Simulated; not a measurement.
# Li: what a guessed cell relaxes into

The task: take a trial cell of Li to zero force and stress.

Method: DFT PBE, scalar-relativistic, plane waves, PAW.

**1. Starting point**

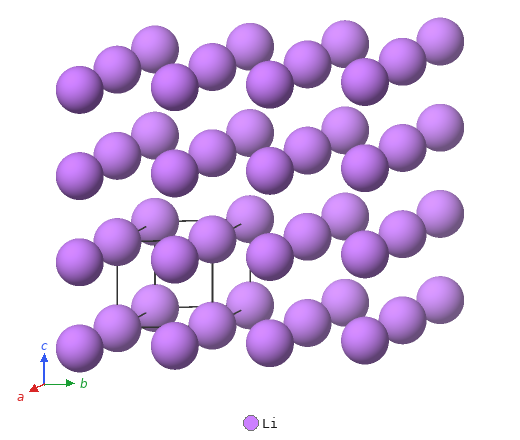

The starting structure, seen slightly off an axis (lithium purple). 2×3×3 cells are drawn. Atoms on the faces are drawn again on the opposite ones.

Coordinates:

```
Li
1.0
     2.93576    0.00000    0.00000
    -1.46788    2.54245    0.00000
     0.00000    0.00000    2.71468
Li
1
Direct
  0.00000 0.00000 0.00000
```

The start is the relaxed end of an invented cell (made as: random cell by space group and Wyckoff sites (Cmmm, No. 65)), taken up again for a closer look.

**2. Probe: one point on a coarse mesh**

Contents of input.yaml:

```yaml
crystal:
  lattice:
    - [2.9357633, 0.0, 0.0]
    - [-1.4678817, 2.5424456, 0.0]
    - [0.0, 0.0, 2.7146827]
  atoms:
    - { symbol: Li, position: [0.0, 0.0, 0.0] }
basis:
  ecutwfc: 420
kpoints:
  mp_grid: { grid: [6, 6, 6] }
hamiltonian:
  xc: pbe
scf:
  occupations: { method: gaussian, width: 0.1 }
  lower_state_search: "off"
output:
  forces: true
  stress: true
  eigenvalues: true
```

Run with:

```sh
$ dft run input.yaml --threads 1 --pin off --max-ram 3072MiB --backend cpu --events-out ev --progress --plain --runs-dir out
```

The program printed:

```text
Warning: RAYON_NUM_THREADS=1 ignored (pool sized by the plan → 1); use --threads N
Engine: dft, x86_64-unknown-linux-gnu
Pseudopotentials: kind: paw
Pseudopotential: Li, paw, valence charge 3, recommended cutoff 420 eV (normal), Li.paw
Functional definition: PBE
  parameter kappa = 0.804
  parameter beta = 0.06672455060314922
  exchange = pbe_x(kappa = kappa, mu = beta*pi^2/3)
  correlation = pbe_c(beta = beta)
Crystal: 1 atoms, lattice volume = 20.262 Å³
Basis set: ecut = 420 eV, 405 PW (Γ), exchange–correlation on 40×40×40 points (8 copies of the dense FFT grid, shifted against one another)
Bands: 6, of which v1, the nominal top of the filled ones, is band 2 counted from 1 (1 counted from 0)
Symmetry: 24 space group operations
Space group: P6/mmm (ITA 191), of the structure as read, at distance tolerance 2.7e-5 Å
k-points: 28 of 216
Non-local potential: Li, projectors of the file, l = 0: 3, l = 1: 2, l = 2: 1
PAW form: soft (Blöchl's): semilocal exchange-correlation on the pseudo side does not see the compensation charge
PAW one-centre angular grid: Li, 110 points (default); XC on 64 Gauss nodes
Initial density: superposition of atomic densities (neutral atoms: chi_scale 0, normalization atom), corrected by the library's trained network
Initial wavefunctions: pseudopotential atomic-orbital guess
Functional: x = pbe(κ = 0.804, μ = 0.2195149727645171), c = pbe(β = 0.06672455060314922)
SCF iter   1: F=—  HF=-204.594452 eV  |F-HF|=—  |Δ(HF+E_count)|=         —  Δρ=1.56e-3  dr2=7.50e-4  ethr=1.77e-3  ⟨swp⟩=4.2  Hψ=1290  notcnv=0
preconditioner: auto → none  [insulator: Δε(μ)=0.196 eV  Ē_g=10.648 eV  σ=0.100 eV  W_gap=0.83  n_scr=0 (ndim 8)  ℏωp=8.2 eV  f_vac=0.000  D(μ)=0.88/eV (n_scr^D=8)  ε∞_Penn≈1.6]
SCF iter   2: F=—  HF=-204.594514 eV  |F-HF|=—  |Δ(HF+E_count)|=   6.15e-5  Δρ=8.02e-4  dr2=2.01e-4  ethr=2.50e-5  ⟨swp⟩=1.0  Hψ=392  notcnv=0
SCF iter   3: F=—  HF=-204.594541 eV  |F-HF|=—  |Δ(HF+E_count)|=   2.69e-5  Δρ=7.05e-6  dr2=1.02e-8  ethr=6.70e-6  ⟨swp⟩=1.0  Hψ=158  notcnv=0
SCF iter   4: F=—  HF=-204.594539 eV  |F-HF|=—  |Δ(HF+E_count)|=   1.57e-6  Δρ=1.35e-6  dr2=1.63e-10  ethr=3.39e-10  ⟨swp⟩=2.0  Hψ=203  notcnv=0
iter 5 did not close the SCF: its close was put off for the readings that it lacked (scf_convergence_deferred on its scf_iter line)
SCF iter   5: F=-204.594539 eV  HF=-204.594539 eV  |F-HF|=3.81e-12  |Δ(HF+E_count)|=  2.52e-10  Δρ=1.56e-7  dr2=3.76e-12  ethr=5.42e-12  ⟨swp⟩=2.5  Hψ=202  notcnv=0
SCF iter   6: F=-204.594539 eV  HF=-204.594539 eV  |F-HF|=2.84e-14  |Δ(HF+E_count)|=  4.26e-12  Δρ=1.36e-8  dr2=3.35e-14  ethr=1.00e-12  ⟨swp⟩=1.7  Hψ=523  notcnv=0
SCF 1 converged in 6 iterations: F = -204.594539 eV  dr2 = 3.35e-14
SCF converged after 6 iterations
Free energy (F): -204.594539 eV
Harris-Foulkes:  -204.594539 eV  (|F-HF|=2.84e-14)
Internal energy: -204.590197 eV  (E = F + TS)
E sigma→0 (E₀):  -204.592368 eV
Entropy (-TS):   -0.004342 eV (-4.342 meV/atom)
Fermi energy:    1.083711 eV
--- Per-component energies (eV) ---
  E_band       = -91.604060
  E_kinetic    = 21.245593
  E_local      = -133.027874  (includes V_loc(G=0)·N_el)
  E_nonlocal   = -33.251333
  E_hartree    = 39.527788
  E_xc         = -10.075975
  E_vxc        = -12.970546  (∫ρ·V_xc dr)
  E_paw        = -21.014207  (= ΣΔE_a)
  E_vpaw       = -12.655497  (= ΣTr[D̂ρ^β])
  E_aug_tail   = 0.000022  (compensation charges beyond the density's cutoff)
  E_ewald      = -67.994211
  E_smearing   = -0.004342  (= −TS)
  E_closure    = 0.000000  (closes the sum)
  Σ components = -204.594539   (vs F -204.594539, Δ=0.00e0)
--- Forces (eV/Å), atoms counted from 1 ---
  atom   1  Li    -0.00000000    -0.00000000     0.00000000
  max |Σ_I F_I| component: 7.70e-34 eV/Å
--- Stress (GPa, compression-positive) ---
       -0.325479       0.000000       0.000000
       -0.000000      -0.325479      -0.000000
        0.000000      -0.000000       0.580382
  P = ⅓ Tr σ = -0.0235 GPa (-0.235 kbar)
--- Band table (eV; the first three rows and the last of 28) ---
  k-point 0: bands = ["-45.6565", "-2.5305", "13.2345", "14.5222", "14.5222", "15.9884"]
  k-point 1: bands = ["-45.6509", "-2.1093", "9.2216", "14.9839", "14.9839", "19.3274"]
  k-point 2: bands = ["-45.6398", "-0.8958", "5.2104", "16.2100", "16.2100", "20.9699"]
  k-point 27: bands = ["-45.6139", "6.1479", "6.6116", "6.6116", "9.2729", "9.2729"]
```

Wall time 0.66 s (1 thread of Intel Xeon 6975P-C (Granite Rapids), shared host); peak memory 0.27 GiB.

Read-out: pressure 0.0 GPa, largest force 0.00 eV/Å, gap on this mesh none (metal). The coarse relaxation is skipped.

**3. Full relaxation**

Contents of input.yaml:

```yaml
crystal:
  lattice:
    - [2.9357633, 0.0, 0.0]
    - [-1.4678817, 2.5424456, 0.0]
    - [0.0, 0.0, 2.7146827]
  atoms:
    - { symbol: Li, position: [0.0, 0.0, 0.0] }
basis:
  ecutwfc: 420
kpoints:
  mp_grid: { grid: [24, 24, 20] }
hamiltonian:
  xc: pbe
scf:
  occupations: { method: gaussian, width: 0.1 }
output:
  forces: true
  stress: true
  eigenvalues: true
  write_density: true
  write_potential: true
  elf: true
  volumetric_format: npy
relax:
  adjacent_minimum: "off"
  f_tol: 0.01
  max_steps: 80
  cell: { stress_tol: 0.05 }
```

Run with:

```sh
$ dft run input.yaml --threads 1 --pin off --max-ram 3072MiB --backend cpu --events-out ev --progress --plain --runs-dir out
```

The program printed:

```text
Warning: RAYON_NUM_THREADS=1 ignored (pool sized by the plan → 1); use --threads N
Engine: dft, x86_64-unknown-linux-gnu
Pseudopotentials: kind: paw
Pseudopotential: Li, paw, valence charge 3, recommended cutoff 420 eV (normal), Li.paw
Functional definition: PBE
  parameter kappa = 0.804
  parameter beta = 0.06672455060314922
  exchange = pbe_x(kappa = kappa, mu = beta*pi^2/3)
  correlation = pbe_c(beta = beta)
Crystal: 1 atoms, lattice volume = 20.262 Å³
Basis set: ecut = 420 eV, 405 PW (Γ), exchange–correlation on 40×40×40 points (8 copies of the dense FFT grid, shifted against one another)
Bands: 6, of which v1, the nominal top of the filled ones, is band 2 counted from 1 (1 counted from 0)
Symmetry: 24 space group operations
Space group: P6/mmm (ITA 191), of the structure as read, at distance tolerance 2.7e-5 Å
k-points: 671 of 11520
Non-local potential: Li, projectors of the file, l = 0: 3, l = 1: 2, l = 2: 1
PAW form: soft (Blöchl's): semilocal exchange-correlation on the pseudo side does not see the compensation charge
PAW one-centre angular grid: Li, 110 points (default); XC on 64 Gauss nodes
Initial density: superposition of atomic densities (neutral atoms: chi_scale 0, normalization atom), corrected by the library's trained network
Initial wavefunctions: pseudopotential atomic-orbital guess
Functional: x = pbe(κ = 0.804, μ = 0.2195149727645171), c = pbe(β = 0.06672455060314922)
SCF iter   1: F=—  HF=-204.623029 eV  |F-HF|=—  |Δ(HF+E_count)|=         —  Δρ=6.46e-4  dr2=1.13e-4  ethr=1.77e-3  ⟨swp⟩=4.1  Hψ=31050  notcnv=0
preconditioner: auto → none  [metal: Δε(μ)=0.004 eV  Ē_g=10.665 eV  σ=0.100 eV  W_gap=0.02  n_scr=0 (ndim 8)  ℏωp=8.2 eV  f_vac=0.000  D(μ)=0.42/eV (n_scr^D=0)]
SCF iter   2: F=—  HF=-204.623041 eV  |F-HF|=—  |Δ(HF+E_count)|=   1.21e-5  Δρ=3.26e-4  dr2=2.92e-5  ethr=3.76e-6  ⟨swp⟩=1.1  Hψ=9475  notcnv=0
SCF iter   3: F=—  HF=-204.623047 eV  |F-HF|=—  |Δ(HF+E_count)|=   6.78e-6  Δρ=4.71e-6  dr2=4.49e-9  ethr=9.74e-7  ⟨swp⟩=1.0  Hψ=3767  notcnv=0
iter 4 did not close the SCF: its close was put off for the readings that it lacked (scf_convergence_deferred on its scf_iter line)
SCF iter   4: F=-204.623047 eV  HF=-204.623047 eV  |F-HF|=3.29e-11  |Δ(HF+E_count)|=   5.77e-9  Δρ=6.77e-7  dr2=3.43e-11  ethr=1.50e-10  ⟨swp⟩=2.0  Hψ=4816  notcnv=0
iter 5 did not close the SCF: its close was put off for the readings that it lacked (scf_convergence_deferred on its scf_iter line)
SCF iter   5: F=-204.623047 eV  HF=-204.623047 eV  |F-HF|=1.51e-12  |Δ(HF+E_count)|=  3.98e-11  Δρ=1.08e-7  dr2=7.91e-13  ethr=1.14e-12  ⟨swp⟩=2.0  Hψ=4792  notcnv=0
SCF iter   6: F=-204.623047 eV  HF=-204.623047 eV  |F-HF|=5.68e-14  |Δ(HF+E_count)|=  1.56e-12  Δρ=7.27e-9  dr2=9.61e-15  ethr=1.00e-12  ⟨swp⟩=3.8  Hψ=14463  notcnv=0
SCF 1 converged in 6 iterations: F = -204.623047 eV  dr2 = 9.61e-15
relax step   1: F+E_penalty+E_count = -204.62304735 eV  Δ(F+E_penalty+E_count) = +0.000e0 eV  max|allowed force component| = 0.000e0 eV/Å  Δτ_max = 0.0000 Å  P = +0.006 GPa  Ω = 20.262 Å³  (6 SCF iters, accepted)
Initial density: handed on by an earlier stage of this run
Initial wavefunctions: pseudopotential atomic-orbital guess (no wavefunctions were taken with the density)
iter 1 solved again at ethr=2.52e-10 eV; its pass at ethr=3.10e-3 eV (dr2=7.57e-9 eV) is discarded
SCF iter   1: F=—  HF=-204.623047 eV  |F-HF|=—  |Δ(HF+E_count)|=         —  Δρ=7.99e-7  dr2=1.05e-10  ethr=2.52e-10  ⟨swp⟩=3.4  Hψ=44507  notcnv=0
preconditioner: auto → none  [metal: Δε(μ)=0.004 eV  Ē_g=10.664 eV  σ=0.100 eV  W_gap=0.02  n_scr=0 (ndim 8)  ℏωp=8.2 eV  f_vac=0.000  D(μ)=0.42/eV (n_scr^D=0)]
SCF iter   2: F=—  HF=-204.623047 eV  |F-HF|=—  |Δ(HF+E_count)|=   2.52e-7  Δρ=3.87e-7  dr2=2.38e-11  ethr=3.50e-12  ⟨swp⟩=3.0  Hψ=5828  notcnv=0
SCF iter   3: F=—  HF=-204.623047 eV  |F-HF|=—  |Δ(HF+E_count)|=  2.34e-11  Δρ=2.61e-7  dr2=1.09e-11  ethr=1.00e-12  ⟨swp⟩=4.1  Hψ=9799  notcnv=0
SCF iter   4: F=-204.623047 eV  HF=-204.623047 eV  |F-HF|=5.60e-12  |Δ(HF+E_count)|=  1.40e-11  Δρ=1.40e-7  dr2=3.22e-12  ethr=1.00e-12  ⟨swp⟩=4.0  Hψ=9145  notcnv=0
SCF 2 converged in 4 iterations: F = -204.623047 eV  dr2 = 3.22e-12
relax step   2: F+E_penalty+E_count = -204.62304735 eV  Δ(F+E_penalty+E_count) = +1.705e-13 eV  max|allowed force component| = 0.000e0 eV/Å  Δτ_max = 0.0000 Å  P = +0.006 GPa  Ω = 20.262 Å³  stress off target by 2.07e-2 GPa  SCF on the basis re-selected at this cell (its energy is not comparable with the rows above)  (4 SCF iters)
basis re-selected at this cell: Δ(F+E_penalty+E_count) = +1.705e-13 eV, ΔP = +0.000 GPa vs the last step (what re-selecting the basis moved, of the pressure what is left beyond the Pulay correction that the steps carried, after the strain that the cell walked since its last selection, with what the two solves' SCF thresholds leave and, on support functions, any second-order correction that the steps lacked; it is no measure of the basis error at this ecutwfc). This SCF's stress stands 2.07e-2 GPa from its target on what of the cell is left free (relax.cell.stress_tol is 5.00e-2 GPa) and its largest allowed force component is 0.00e0 eV/Å (relax.f_tol is 1.00e-2 eV/Å): within both
SCF converged after 4 iterations
Free energy (F): -204.623047 eV
Harris-Foulkes:  -204.623047 eV  (|F-HF|=5.60e-12)
Internal energy: -204.620943 eV  (E = F + TS)
E sigma→0 (E₀):  -204.621995 eV
Entropy (-TS):   -0.002105 eV (-2.105 meV/atom)
Fermi energy:    0.970296 eV
--- Per-component energies (eV) ---
  E_band       = -91.614897
  E_kinetic    = 21.207506
  E_local      = -133.041905  (includes V_loc(G=0)·N_el)
  E_nonlocal   = -33.243914
  E_hartree    = 39.537055
  E_xc         = -10.071855
  E_vxc        = -12.965290  (∫ρ·V_xc dr)
  E_paw        = -21.013641  (= ΣΔE_a)
  E_vpaw       = -12.645421  (= ΣTr[D̂ρ^β])
  E_aug_tail   = 0.000022  (compensation charges beyond the density's cutoff)
  E_ewald      = -67.994211
  E_smearing   = -0.002105  (= −TS)
  E_closure    = 0.000000  (closes the sum)
  Σ components = -204.623047   (vs F -204.623047, Δ=0.00e0)
--- Forces (eV/Å), atoms counted from 1 ---
  atom   1  Li    -0.00000000     0.00000000     0.00000000
  max |Σ_I F_I| component: 6.16e-32 eV/Å
--- Stress (GPa, compression-positive) ---
       -0.001017       0.000000       0.000000
       -0.000000      -0.001017      -0.000000
        0.000000      -0.000000       0.020669
  P = ⅓ Tr σ = 0.0062 GPa (0.062 kbar)
--- Band table (eV; the first three rows and the last of 671) ---
  k-point 0: bands = ["-45.6463", "-2.5312", "13.2351", "14.5242", "14.5242", "15.9882"]
  k-point 1: bands = ["-45.6458", "-2.4930", "12.4487", "14.5665", "14.5665", "16.8686"]
  k-point 2: bands = ["-45.6442", "-2.3789", "11.0801", "14.6925", "14.6925", "18.5168"]
  k-point 670: bands = ["-45.6036", "6.1528", "6.6083", "6.6083", "9.2730", "9.2730"]
--- Relaxed structure (1 steps of the walk, 1 accepted, 1 SCFs on fresh bases) ---
  F+E_penalty+E_count = -204.62304735 eV   max|allowed force component| = 0.000e0 eV/Å   (the final SCF, on the basis selected at the relaxed cell)
  cell:  # Å, volume = 20.2624 Å³
    - [2.9357633015599798, 2.8867513407237527e-8, 0.0]
    - [-1.46788167577999, 2.542445584215262, 0.0]
    - [0.0, 0.0, 2.7146827]
  atoms:
    - { symbol: Li, position: [0.0, 0.0, 0.0] }
```

Wall time 6.2 s (1 thread of Intel Xeon 6975P-C (Granite Rapids), shared host); peak memory 0.47 GiB.

Relaxation path:

```csv
step,E - E(step 1) (eV/cell),largest force component (eV/Å),pressure (GPa),volume (Å³)
1,0.0000,0.0000,0.01,20.26
2,0.0000,0.0000,0.01,20.26
```

Step 1 is the start. Step 2 repeats the geometry before it on a plane-wave basis chosen anew for that cell, so its energy need not be comparable with the rows above.

|  | before | after | change |
| --- | --- | --- | --- |
| a (Å) | 2.936 | 2.936 | 0.0 % |
| b (Å) | 2.936 | 2.936 | 0.0 % |
| c (Å) | 2.715 | 2.715 | 0.0 % |
| volume (Å³/atom) | 20.26 | 20.26 | 0.0 % |
| shortest distance (Å) | 2.715 | 2.715 | 0.0 % |
| space group (0.01 Å) | P6/mmm | P6/mmm | same |

The run keeps the 24 symmetry operations of the start, so it could not have lowered the symmetry.

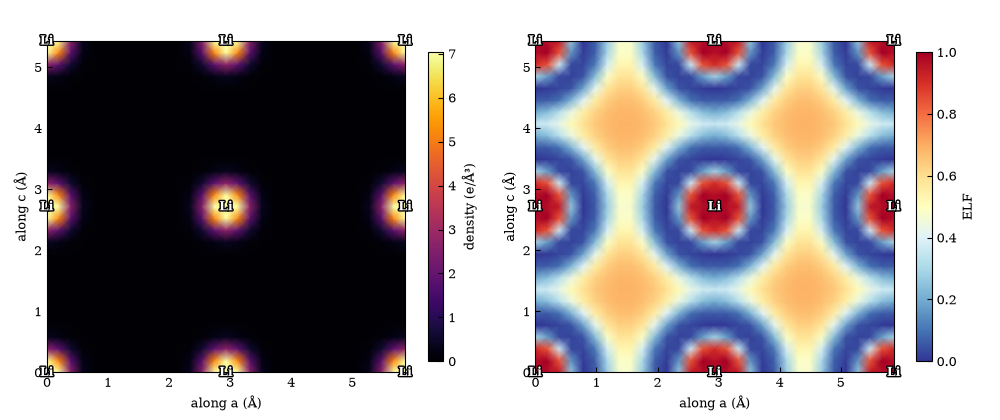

Density (left) and ELF (right) in a lattice plane of the grid's cell (edges 2.94 and 2.71 Å, at 0.000 of the third edge), which holds Li. Only atoms in the plane are labelled; the density scale stops at 7.04 e/Å³. Both are smooth fields of the valence electrons: close to the nuclei they are not physical.

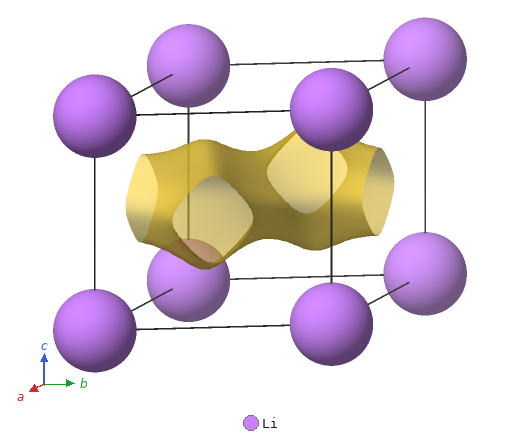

Surface of ELF = 0.64, drawn in one cell.

Outside the cores ELF peaks at 0.70 between the atoms, 2.2 Å from Li.

(Continued in part 2 of 2.)
